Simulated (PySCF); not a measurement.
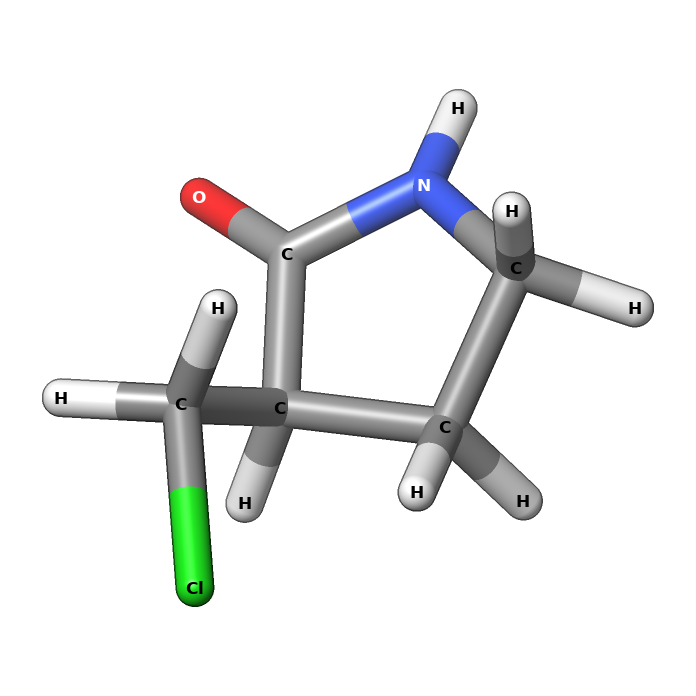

Geometry: a frame of a GFN2-xTB molecular-dynamics simulation, not a minimum.

**Count the atoms of each element.**

C₅H₈ClNO, 16 atoms: 5 carbon, 8 hydrogen, 1 chlorine, 1 nitrogen and 1 oxygen.

**Describe its rings.**

Independent rings (smallest set): 1 of 5 members.

**What is its SMILES?**

O=C1NCC[C@H]1CCl

Timing: the PBE0/pcSseg-1 NMR shielding run behind this (16 atoms in its input) took 26 s on one thread of Intel Xeon Platinum 8375C, with a peak memory of 0.89 GiB. The host was shared with other jobs.
